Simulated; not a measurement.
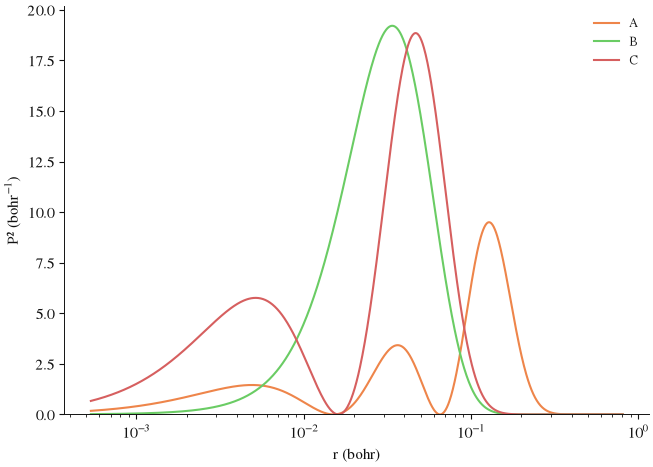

The Pu⁷⁵⁺ ion; electrons: [Ar] 4s1. Level of theory: Dirac Kohn-Sham, PBE, spin-unpolarised, spherical densities, finite nucleus. Computed with the in-house radial solver.

The plot shows the radial probability densities P² (large components) of 2p1/2, 3s and 2s.

Which curve belongs to which orbital?

A is 3s; B is 2p1/2; C is 2s. 2p1/2: outer maximum at 0.0332 bohr, ⟨r⟩ = 0.0438 bohr, 0 nodes, eigenvalue −28.66 keV; 2s: outer maximum at 0.0468 bohr, ⟨r⟩ = 0.0543 bohr, 1 node, eigenvalue −29.37 keV; 3s: outer maximum at 0.128 bohr, ⟨r⟩ = 0.135 bohr, 2 nodes, eigenvalue −11.48 keV.

Time and hardware: the run behind this took 0.09 s (wall time) on one thread (processor not recorded).
